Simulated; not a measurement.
# Layer-resolved density of states of Ga₂Se₂ under In₂S₂

The density of states of Ga₂Se₂ under In₂S₂, projected onto the atoms of each layer (PBE-D3(BJ), 12 × 12 k-points in the plane). Symbols along the top name the layers, the dashed line is the valence edge. The brightest or darkest 1 % of values share one colour.

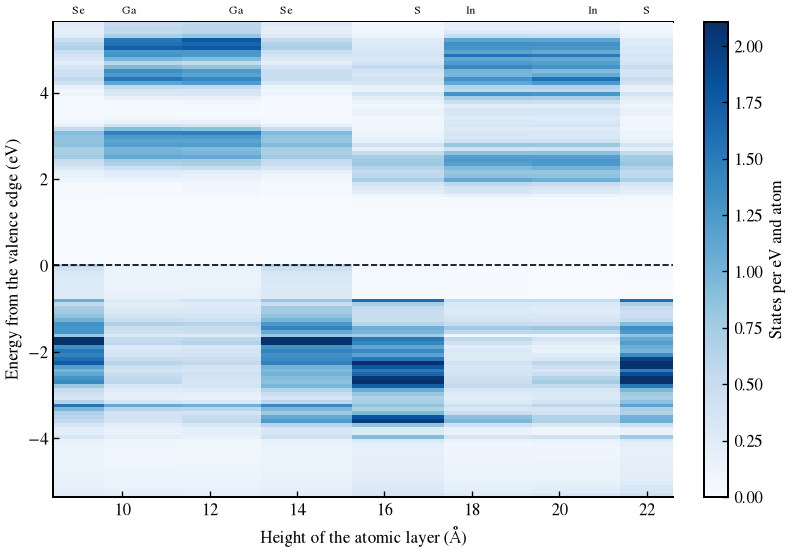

The lower sheet, Ga₂Se₂, has hardly any states from 0.0 to 2.1 eV, the upper one, In₂S₂, from −0.8 to 1.7 eV. Both edges of Ga₂Se₂ lie higher, so electrons come to rest in In₂S₂ and holes in Ga₂Se₂: a staggered (type-II) alignment. Spin–orbit coupling is left out. Both sheets share one cell in the plane, so at least one of them is strained.

Values given without a source come from calculations.

Measured cost: 22 s on 4 threads of Intel Xeon Platinum 8252C at 3.80GHz (Skylake/Cascade Lake), shared host (SCF, bands and DOS, PBE-D3(BJ), InGaSeS, 8 atoms, k-mesh 12×12×1, cutoff 420 eV).
